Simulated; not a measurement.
The crystal is PtSe2 (1T monolayer).

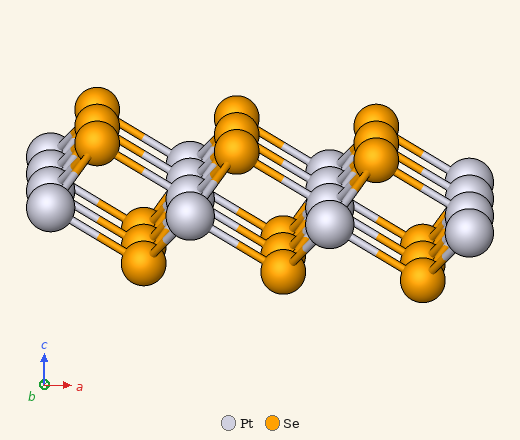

The structure (platinum light grey, selenium orange). 3×3×1 cells are drawn. Some periodic images of atoms are drawn too.

The cell holds 3 atoms: 1 Pt and 2 Se. Cell: a = 3.750 Å, b = 3.750 Å, c = 28.400 Å, α = 90.0°, β = 90.0°, γ = 120.0°. Vacuum lies along c.

```xyz
3
Lattice="3.7505 0.0000 0.0000 -1.8752 3.2480 0.0000 0.0000 0.0000 28.4000" Properties=species:S:1:pos:R:3
Pt    0.0000    0.0000   14.2000
Se    0.0000    2.1653   15.5054
Se    1.8752    1.0827   12.8946
```

The structure was relaxed with PBE. The runs that relaxed it are not among those shown. Spin-orbit coupling is left out unless a run names it. PAW set soft_2, made with PBE.

Gaps computed with an electronic-structure code without a self-energy: PBE 1.41 eV, PBE+SOC 1.21 eV, r2SCAN 1.60 eV and HSE06 1.97 eV.

Q: Estimate the G0W0@PBE gap with 6×6×1 mesh, 906 empty bands, screening to 110 eV, default PAW files.

About 2.57 eV: on its mesh the run moves the gap from 1.67 eV by +0.89 eV. Among the scalar-relativistic levels given, HSE06 is nearest (−0.60 eV). Spin-orbit coupling is not in that value; its −0.19 eV at the PBE level would bring it to about 2.37 eV. Bands and cutoff are finite, so the gap is not at the basis limit. The miss can reach some tenths of an eV and take either sign; the mesh is an error of its own. The mesh in the plane is coarse for a sheet; gap and any exciton binding can still move on denser ones. The runs have no spin polarisation. For a closed low-spin shell that is the natural state; where a d or f shell is open it is a constraint, and the gap is then not the crystal's own. With d states at the gap, one-shot GW leans hard on its start. The many-body steps are scalar-relativistic: spin-orbit coupling is not in them.

Wall times in the study that this comes from, which may hold more runs than are used here (PtSe2, 3 atoms), all on 1 × NVIDIA H100 80GB HBM3 (shared by up to 6 runs) with 3 threads of AMD EPYC 7R13 (Zen 3), shared host:

| run | level | k-mesh | cutoff | empty bands | screening cutoff | frequencies | wall time |
| --- | --- | --- | --- | --- | --- | --- | --- |
| SCF and bands | PBE | 6×6×1 | 420 eV | – | – | – | 9.6 s |
| G0W0 | PBE | 6×6×1 | 420 eV | 906 | 110 eV | contour deformation | 46 s |
| SCF and bands | HSE06 | 6×6×1 | 420 eV | – | – | – | 38 s |
| SCF and bands | PBE, spin-orbit | 9×9×1 | 420 eV | – | – | – | 21 s |
| SCF and bands | r2SCAN | 9×9×1 | 500 eV | – | – | – | 15 s |

[Paths, hosts, dates, memory and timing lines, banners, echoed tables and standing remarks are left out of the program output.]

[Logs are printed without paths, hosts, clocks, repeated set-up lines and the standing remarks that a program may print on its own settings, such as how far it seeks lower states.]

[Runs of the session that timed out or met a known fault of the program may be left out.]

[Cells called generated may have been cut or substituted from an entry of the Crystallography Open Database or the Materials Project.]

[Hosts, paths, dates, database ids (printed as entryN), source tags and the programs' standing remarks are cut or masked in the printed files.]
